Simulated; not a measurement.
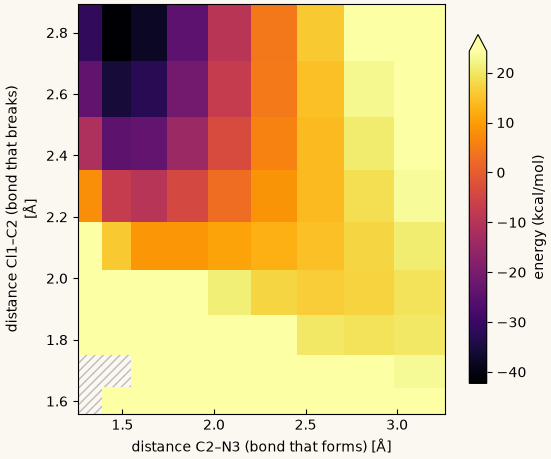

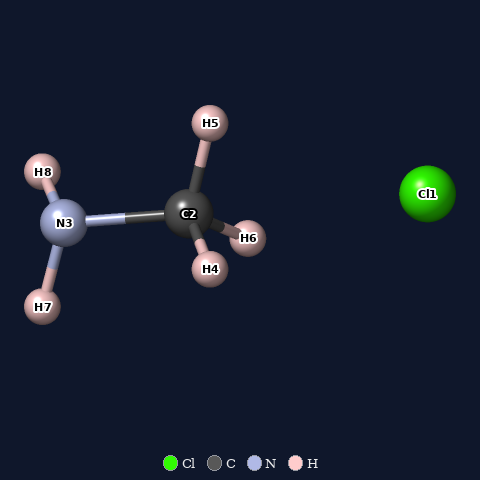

Energy landscape of the reacting system CH5ClN (fragments CH₃Cl + H₂N where the first distance is long, Cl + CH₅N where the second is long), charge −1. 
- First axis: distance C2–N3 (bond that forms). Second axis: distance Cl1–C2 (bond that breaks).
- Relaxed at each point: all other coordinates.
- Grid: 9 × 9 points. At 3 points there is no value.
- Points are written as (first, second).
- Energies: kcal/mol, counted from a guessed transition structure relaxed with its forming and breaking bonds held.
- Energies and slopes of some neighbouring points disagree (a jump in structure or state, or too coarse a mesh). The reference is spin-restricted, so regions where a bond is pulled apart into radicals lie too high.
- These are results of RKS B3LYP-D4/def2-SVPD, not measurements.

In the figure: one coloured cell a grid point, one colour for all values above the top of the scale, hatched blanks where no value was computed. The second picture is the structure at the lowest point.

Q: Describe this landscape.

A: The lowest grid point is at (1.457 Å, 2.802 Å), −42 kcal/mol from a guessed transition structure relaxed with its forming and breaking bonds held. It lies in a valley that leaves the map towards separated partners. The highest grid point, (1.641 Å, 1.602 Å), lies 154 kcal/mol above the lowest.

Grid values (kcal/mol):

```tsv
second ↓, first →	1.323	1.457	1.641	1.851	2.080	2.323	2.579	2.846	3.123
2.802	−31	−42	−38	−25	−9	4	16	25	33
2.618	−24	−36	−33	−21	−7	5	15	23	29
2.440	−11	−24	−24	−14	−4	6	14	21	26
2.269	8	−7	−10	−4	3	9	14	19	23
2.107	34	16	9	9	11	12	15	18	21
1.954	67	45	32	26	21	17	16	17	19
1.814	82	77	59	45	33	24	20	19	20
1.691	–	–	87	67	48	34	27	25	23
1.602	–	96	112	88	64	47	38	33	33
```

Each point was launched as `dft run input.yaml --threads 1 --pin off --max-ram 2560MiB --backend cpu --events-out ev --progress --plain --runs-dir out`. The whole map (78 points run) took 21 min on 1 thread of Arm Neoverse V2, with other jobs on the host.
